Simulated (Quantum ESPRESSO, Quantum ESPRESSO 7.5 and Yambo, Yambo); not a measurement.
# TlSe (GaSe-type monolayer): one start, several treatments of the self-energy

How much does the gap of TlSe (GaSe-type monolayer) depend on the approximation to the self-energy?

Program: Quantum ESPRESSO 7.5 and Yambo 5.3.0. Level of theory: PBE and many-body steps on it, plane waves. Results are calculated unless marked as measured.

## (1) The starting structure

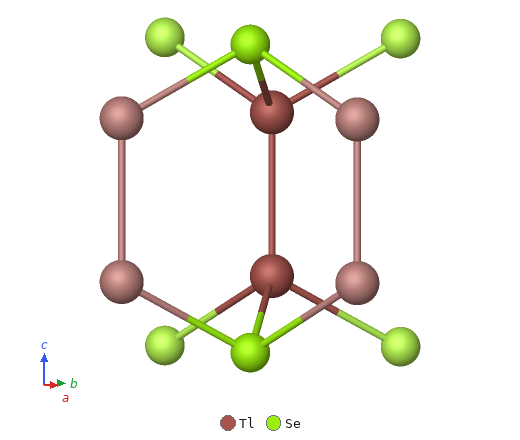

The starting structure, seen from the side, with the c axis up (thallium brown, selenium green). Some periodic images of atoms are drawn too.

The cell holds 4 atoms: 2 Tl and 2 Se. Its edges and angles: a = 4.243 Å, b = 4.243 Å, c = 19.000 Å, α = 90.0°, β = 90.0°, γ = 120.0°. Vacuum lies along c.

The structure was relaxed with PBE. The runs that relaxed it are not among those shown. Spin-orbit coupling is left out unless a step names it.

## (2) Empty states on the mesh, 6×6×1 mesh, 215 bands

This step: Quantum ESPRESSO 7.5; DFT, PBE, plane waves, norm-conserving pseudopotentials.

The sums over transitions need many empty states on a uniform mesh; this step solves for them.

Contents of pw.in:

```
&control
  calculation = 'nscf'
  prefix = 'x'
  outdir = 'o'
  pseudo_dir = 'pseudo'
/
&system
  ibrav = 0
  nat = 4
  ntyp = 2
  ecutwfc = 104.0
  nbnd = 215
  force_symmorphic = .true.
/
&electrons
  conv_thr = 1e-9
  electron_maxstep = 80
  diago_full_acc = .true.
  diago_thr_init = 5e-6
/
ATOMIC_SPECIES
  Tl 204.38 Tl.upf
  Se 78.971 Se.upf
CELL_PARAMETERS angstrom
  4.2425678541 -0.0000000000 0.0000000000
  -2.1212839270 3.6741715389 0.0000000000
  0.0000000000 0.0000000000 19.0000000000
ATOMIC_POSITIONS crystal
  Tl 0.3333333333 0.6666666667 0.5765900507
  Tl 0.3333333333 0.6666666667 0.4234099493
  Se 0.6666666667 0.3333333333 0.6442180539
  Se 0.6666666667 0.3333333333 0.3557819461
K_POINTS automatic
  6 6 1 0 0 0
```

On the command line:

```sh
OMP_NUM_THREADS=1 mpirun -n 4 pw.x -nk 4 -in pw.in > pw.out
```

The log of the run:

```text
Program PWSCF v.7.5 starts

     This program is part of the open-source Quantum ESPRESSO suite
     for quantum simulation of materials; please cite
         "P. Giannozzi et al., J. Phys.:Condens. Matter 21 395502 (2009);
         "P. Giannozzi et al., J. Phys.:Condens. Matter 29 465901 (2017);
         "P. Giannozzi et al., J. Chem. Phys. 152 154105 (2020);
     in publications or presentations arising from this work. More details at

     Atomic positions and unit cell read from directory:
     o/x.save/

     Message from routine setup:
[...]
14.0102  14.0569  14.1775  14.5061  14.5711  15.3840  15.5606  15.6367
     [... 15 further rows ...]
    38.5381  38.6043  39.0539  39.0742  39.2416  39.2916  39.5231  39.5928
    39.8303  39.8545  39.9786  40.0902  40.1695  40.5208  40.5509

          k = 0.0000-0.5774 0.0000 ( 35804 PWs)   bands (ev):

     [... further k-points ...]

     highest occupied, lowest unoccupied level (ev):     0.0982    0.5981

     XML data file, pseudopotentials, collected wavefunctions

=------------------------------------------------------------------------------=
   JOB DONE.
=------------------------------------------------------------------------------=
```

It took 4 min on 4 MPI ranks of Arm Neoverse V1, shared host; peak memory 3.1 GiB.

This step gave:

```
gap                                                           : 0.4999 eV
k of the valence top                                          : 0, 0.1667, 0
k of the conduction bottom                                    : 0, 0, 0
least direct gap                                              : 0.5736 eV
k points computed                                             : 7
lowest point of the top converged band, above the valence top : 39.99 eV
```

On this mesh the gap is 0.500 eV.

The density comes from a self-consistent run that is not shown.

## (3) Conversion and set-up

This step: Yambo 5.3.0; conversion and set-up on PBE, plane waves, norm-conserving pseudopotentials.

The states are converted to the many-body program's format and the q mesh is built.

On the command line:

```sh
(cd o/x.save; p2y > p2y.log; mv SAVE ../..); yambo > setup.log
```

The log of the run:

```text
 Yambo, version 5.3.0

 [02] CORE Variables Setup
 =========================

  [02.01] Unit cells
  ==================

  Cell kind             :  HCP
  Atoms in the cell     :  Tl  Se
  number of Tl atoms    :  2
  number of Se atoms    :  2

  List of atomic masses
  Mass of Tl    :  204.3800
  Mass of Se    :  78.97100

  List of atomic coordinates    : [cc]
  Tl1       : -0.33787E-09   4.6288       20.702      order 1
  Tl2       : -0.33787E-09   4.6288       15.202      order 2
  Se1       :   4.00865   2.31439  23.13052  order 3
[...]
BZ  Q-points                                      :   36

 K/Q-points units:
 rlu = crystal or reduced units; cc = cartesian coordinates; iku = interal k-units

 Q [1]          [rlu]:  0.000000  0.000000  0.000000
 Q [2]          [rlu]: -0.13203E-17  0.16667       0.0000
 Q [3]          [rlu]: -0.26406E-17  0.33333       0.0000
 Q [4]          [rlu]:  0.39609E-17 -0.50000       0.0000
 Q [5]          [rlu]:  0.166667  0.166667  0.000000
 Q [6]          [rlu]:  0.166667  0.333333  0.000000
 Q [7]          [rlu]:  0.333333  0.333333  0.000000

  [03.01] X indexes
  =================

   [03.01.01] Sigma indexes
   ========================

 [06] Game Over & Game summary
```

Hardware: 1 MPI rank.

## (4) G0W0, Godby-Needs plasmon pole

Now the one-shot GW correction: screening in the RPA, then the self-energy of the levels asked for.

This step: G0W0 on PBE, plane waves, norm-conserving pseudopotentials.

Contents of gw2.in:

```
HF_and_locXC
gw0
dyson
ppa
em1d
rim_cut
rim_w
RandQpts= 3000000
RandGvec= 100 RL
CUTGeo= "slab z"
RandGvecW= 9 RL
EXXRLvcs= 104 Ry
VXCRLvcs= 416 Ry
Chimod= "HARTREE"
% BndsRnXp
 1 | 124 |
%
NGsBlkXp= 5 Ry
% LongDrXp
 1 | 1 | 0 |
%
% GbndRnge
 1 | 124 |
%
DysSolver= "n"
ExtendOut
PPAPntXp= 27.21138 eV
% QPkrange
 2 | 2 | 44 | 47 |
 1 | 1 | 44 | 47 |
%
```

On the command line:

```sh
OMP_NUM_THREADS=1 mpirun -n 4 yambo -F gw2.in -J gw2 -C gw2 > gw2.log
```

The log of the run:

```text
 Yambo, version 5.3.0

 [02] CORE Variables Setup
 =========================

  [... cell, symmetries and grids as in the set-up ...]

  [02.05] Energies & Occupations
  ==============================

  [X] === General ===
  [X] Electronic Temperature                        :  0.000000  0.000000 [eV K]
  [X] Bosonic    Temperature                        :  0.000000  0.000000 [eV K]
  [X] Finite Temperature mode                       : no
  [X] El. density                                   :  0.30388E+24 [cm-3]
  [X] Fermi Level                                   :  0.098197 [eV]

  [X] === Gaps and Widths ===
  [X] Conduction Band Min                           :  0.499868 [eV]
  [X] Valence Band Max                              :  0.000000 [eV]
  [X] Filled Bands                                  :   45
  [X] Empty Bands                                   :   46  215
  [X] Direct Gap                                    :  0.573623 [eV]
  [X] Direct Gap localized at k                     :  1
  [X] Indirect Gap                                  :  0.499868 [eV]
  [X] Indirect Gap between kpts                     :  2  1
  [X] Last valence band width                       :  1.132576 [eV]
  [X] 1st conduction band width                     :  1.133466 [eV]

 [03] Transferred momenta grid and indexing
 ==========================================

 IBZ Q-points                                      :   7
 BZ  Q-points                                      :   36

 K/Q-points units:
 rlu = crystal or reduced units; cc = cartesian coordinates; iku = interal k-units

 Q [1]          [rlu]:  0.000000  0.000000  0.000000
 Q [2]          [rlu]: -0.13203E-17  0.16667       0.0000
 Q [3]          [rlu]: -0.26406E-17  0.33333       0.0000
 Q [4]          [rlu]:  0.39609E-17 -0.50000       0.0000
 Q [5]          [rlu]:  0.166667  0.166667  0.000000
 Q [6]          [rlu]:  0.166667  0.333333  0.000000
 Q [7]          [rlu]:  0.333333  0.333333  0.000000

 [04] Coloumb potential Random Integration (RIM)
 ===============================================

 Performing RIM of v_slab

  [04.01] RIM initialization
  ==========================

  * Diagonal components only detected *

  8 x (sBL volume)        :  0.027580 [a.u.]
  sBZ random points       :  3000000
  Points outside the sBZ  :  24001124
  RL volume               :  0.124108 [a.u.]
  Integrated volume       :  0.124103 [a.u.]

  [04.02] RIM integrals
  =====================

  Gamma point sphere radius             :  0.035414 [a.u.]
  Points outside the sphere             :  2398760
  [Int_sBZ(q=0) 1/q^2]*(Vol_sBZ)^(-1/3) =:  7.570458
                                 should be <:  7.795600

  Summary of Coulomb integrals for non-metallic bands |Q|[au] RIM/Bare

  Q [1] 0.100000E-4 0.971119 * Q [2] 0.150824 1.037566
  Q [5] 0.261235 1.034715 * Q [3] 0.301648 1.029308
  Q [6] 0.399043 1.018993 * Q [4] 0.452472 1.015471
  Q [7] 0.522470 1.011436
  Non-periodic chartesian directions : none
  Optical renormalization            :  35.90480 [au]
  Polarizability dimension           : length

 [05] Coloumb potential CutOffslab
 =================================

 Cut directionsZ
 Slab Cutoff:Z
 Symmetry test passed : yes

 [06] Dipoles
 ============

  [06.01] Setup: observables and procedures
  =========================================

  [WARNING] [x,Vnl] slows the Dipoles computation. To neglect it rename the ns.kb_pp file

 [07] Dynamic Dielectric Matrix (PPA)
 ====================================

 [WR./gw2//ndb.pp]---------------------------------------------------------------
  Brillouin Zone Q/K grids (IBZ/BZ)                :    7   36    7   36
  RL vectors                                       :   41385 [WF]
  Coulomb cutoff potential                         : slab z
  Electronic Temperature                           :  0.000000 [K]
  Bosonic    Temperature                           :  0.000000 [K]
  PPA    diel. fun.  energies                      : Perdew, Burke & Ernzerhof(X)+Perdew, Burke & Ernzerhof(C)
[...]
X Time ordering                                  : R
  X Hxc Kernel                                     : HARTREE
  X Drude frequency                                :  0.000000  0.000000
  X poles                                          :  100.0000 [o/o]
  RL vectors in the sum                            :   41385
  [r,Vnl] included                                 : yes
  Field direction                                  :  0.707107E-5  0.707107E-5   0.00000
  BZ energy Double Grid                            : no
  BZ energy DbGd points                            : 0
  BZ Q point size factor                           : -1.000000
  X Optical Averaged directions                    : none

 [08] Local Exchange-Correlation + Non-Local Fock
 ================================================

 [VXC] Plane waves :  286007
 [EXS] Plane waves :   35727

 QP @ state[ 1 ] K range:  1  2
 QP @ state[ 1 ] b range:   44   47

 [xc] Functional : Perdew, Burke & Ernzerhof(X)+Perdew, Burke & Ernzerhof(C)
 [xc] LIBXC used to calculate xc functional
  PP Number of Atomic Species                      :  2
  NLCC RL compoments                               :  286007
  PP Number of Atomic Species                      :  2
  NLCC RL compoments                               :  286007

 [xc] E_xc :  -80.13733 [Ha]
      E_xc :  -160.2747 [Ry]

  Local XC kind (lXC) : Perdew, Burke & Ernzerhof(X)+Perdew, Burke & Ernzerhof(C)
  Non-Local XC kind (nlXC) : Hartree-Fock

  Corrections @ K [1] :  [eV]
 <44|nlXC|44> = -16.51896 -0.55851E-17 <44|lXC|44> = -14.48013  0.39416E-32
 <45|nlXC|45> = -14.58253  0.26186E-17 <45|lXC|45> = -12.88393 -0.43660E-28
 <46|nlXC|46> = -10.82991 -0.64590E-18 <46|lXC|46> = -12.73722  0.56645E-15
 <47|nlXC|47> = -7.367681  0.49528E-18 <47|lXC|47> = -10.64945  0.56645E-15

  Corrections @ K [2] :  [eV]
 <44|nlXC|44> = -16.37462 -0.51748E-17 <44|lXC|44> = -14.21902 -0.94408E-16
 <45|nlXC|45> = -14.84287 -0.85544E-17 <45|lXC|45> = -13.13621 -0.28323E-15
 <46|nlXC|46> = -11.40516  0.57614E-18 <46|lXC|46> = -13.88699  0.94408E-16
 <47|nlXC|47> = -7.421757 -0.54613E-18 <47|lXC|47> = -11.03897  0.47204E-16

 [09] Dyson equation: Newton solver
 ==================================

  [09.01] RIM-W interpolation
  ===========================

  [WARNING] RIM-W works only for 2D semiconductors with slab cutoff
  Found compatible q grid: 2D
  q_min[ 1 ]:  0.16667      0.25752E-11   0.0000     [rlu]
   0.166667  0.083333  0.000000 [iku]
  q_min[ 2 ]:  0.13203E-17  0.16667       0.0000     [rlu]
   0.13203E-17  0.16667       0.0000     [iku]
  G-vectors :   9
  G-vectors loaded:   63
  Number of interpolated frequencies:  2

  Evaluating coefficients q = 0
  Evaluating coefficients q = 0

  [09.02] RIM-W integrals
  =======================

  8 x (sBL volume)        :  0.027580 [a.u.]
  sBZ random points       :  3000000
  Points outside the sBZ  :  24001124
  RL volume               :  0.124108 [a.u.]
  Integrated volume       :  0.124103 [a.u.]

  [09.03] RIM integrals
  =====================

  Comparison between head Wc = W - v averages: < Wc > [au] RIM-W/RIM

   < -Wc [Q = 1] > 0.318447E-1 0.521982E-4 * < -Wc [Q = 2] > 0.004682 0.004531
   < -Wc [Q = 3] > 0.882363E-3 0.867508E-3 * < -Wc [Q = 4] > 0.304337E-3 0.301298E-3
   < -Wc [Q = 5] > 0.001274 0.001249 * < -Wc [Q = 6] > 0.431438E-3 0.427559E-3
   < -Wc [Q = 7] > 0.207965E-3 0.206818E-3

  Comparison between head Wc = W - v averages: < Wc > [au] RIM-W/RIM

   < -Wc [G = 1,G`=0] > 0.318447E-1 0.521982E-4 * < -Wc [G = 2,G`=0] >-0.001713 0.000000
   < -Wc [G = 3,G`=0] >-0.001713 0.000000 * < -Wc [G = 4,G`=0] >-0.899814E-4  0.00000
   < -Wc [G = 5,G`=0] >-0.899814E-4  0.00000 * < -Wc [G = 6,G`=0] > 0.185544E-3  0.00000
   < -Wc [G = 7,G`=0] > 0.185544E-3  0.00000 * < -Wc [G = 8,G`=0] >-0.119346E-4  0.00000
   < -Wc [G = 9,G`=0] >-0.119346E-4  0.00000

 [10] G0W0 (W PPA)
 =================

 [  GW  ] Bands range     :    1  124
 [GW/PPA] G damping       :  0.100000 [eV]

 QP @ state[ 1 ] K range:  1  2
 QP @ state[ 1 ] b range:   44   47

  Sc/G bands                                       :    1  124
  Sc/G damping                                     :  0.100000 ev
  Sc bands terminator                              : no
  Sx RL components                                 :   35727

  QP @ state[ 1 ] K range                          :  1  2
  QP @ state[ 1 ] b range                          :   44   47
  GF energies kind                                 : Perdew, Burke & Ernzerhof(X)+Perdew, Burke & Ernzerhof(C)
  GF WF`s kind                                     : Perdew, Burke & Ernzerhof(X)+Perdew, Burke & Ernzerhof(C)
  Xs energies kind                                 : Perdew, Burke & Ernzerhof(X)+Perdew, Burke & Ernzerhof(C)
  Xs WF`s kind                                     : Perdew, Burke & Ernzerhof(X)+Perdew, Burke & Ernzerhof(C)

 [14] Game Over & Game summary
```

Numbers from this step:

```
G0W0 gap on the points computed              : 1.382 eV
starting gap on the mesh                     : 0.4999 eV
k of the valence top                         : 0, 0.1667, 0
k of the conduction bottom                   : 0, 0, 0
least direct G0W0 gap on the computed points : 1.472 eV
Z at the valence top                         : 0.7449
Z at the conduction bottom                   : 0.7528
```

The gap on the mesh goes from 0.50 eV to 1.38 eV, a correction of +0.88 eV.

(Continued in part 2 of 2.)

[Paths, hosts, dates, memory and timing lines, banners, echoed tables and standing remarks are left out of the program output.]

[Logs are printed without paths, hosts, clocks, repeated set-up lines and the standing remarks that a program may print on its own settings, such as how far it seeks lower states.]

[Runs of the session that timed out or met a known fault of the program may be left out.]

[Hosts, paths, dates, database ids (printed as entryN), source tags and the programs' standing remarks are cut or masked in the printed files.]
